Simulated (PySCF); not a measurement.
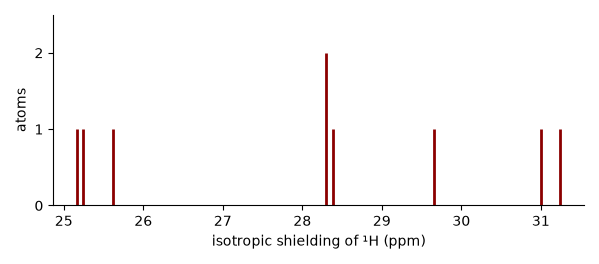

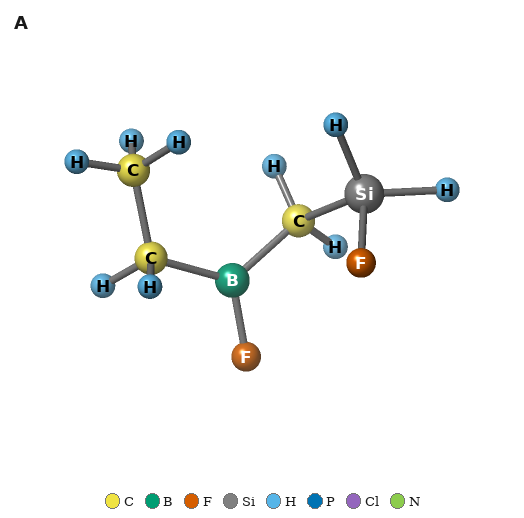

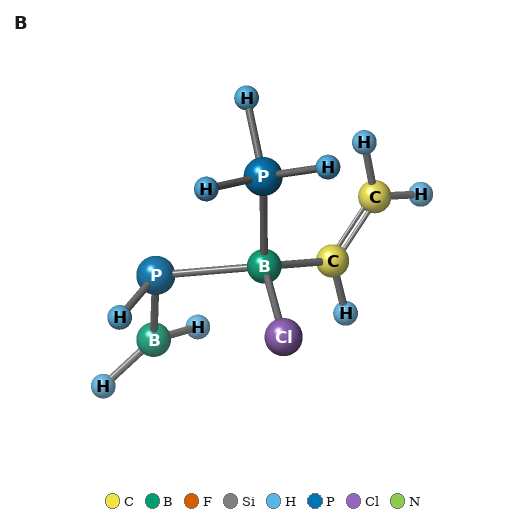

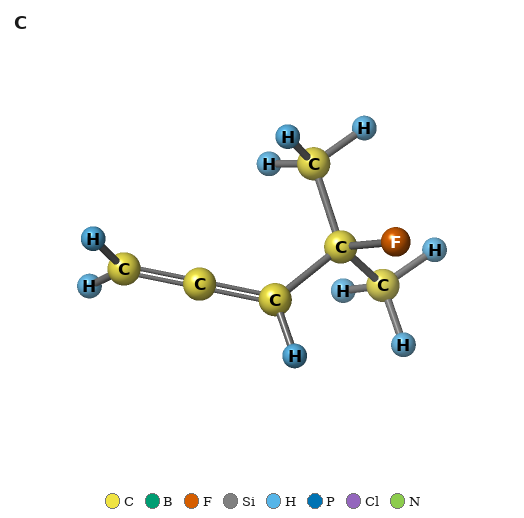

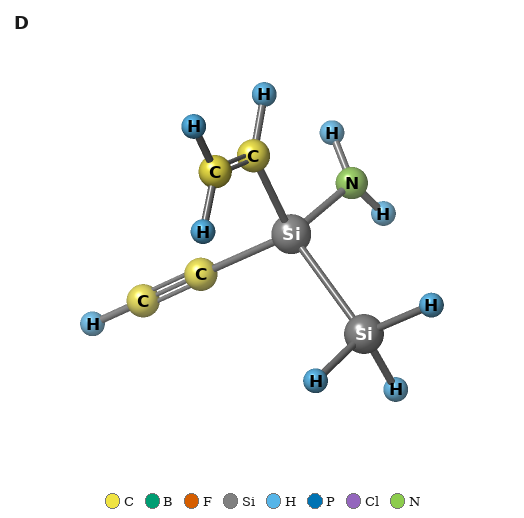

The sticks are computed shieldings of one of the molecules, for one fixed geometry (GFN2-xTB) with near-equal lines merged to their mean. Low shielding means a high chemical shift. Method: GIAO PBE0/pcSseg-1 NMR shielding, non-relativistic, gas phase (PySCF 2.14.0).

Which molecule gives this pattern?

Answer. D, `C#C[Si@](N)([SiH3])C=C`. Its 9 H atoms give lines at 25.17, 25.25, 25.62, 28.29 (2 atoms), 28.39, 29.65, 31.00, 31.24 ppm.

The geometry is semi-empirical. Around B, P, Si such bond lengths and angles can be off by a tenth of an ångström or more and by several degrees, and values that hang on the shape move with them.

Cost: 4 timed runs behind this (PBE0/pcSseg-1 NMR shielding; inputs of 16 atoms) took 37 to 65 s of wall time each, on one thread of Arm Neoverse N1. The hosts were shared with other jobs, which can slow a run.
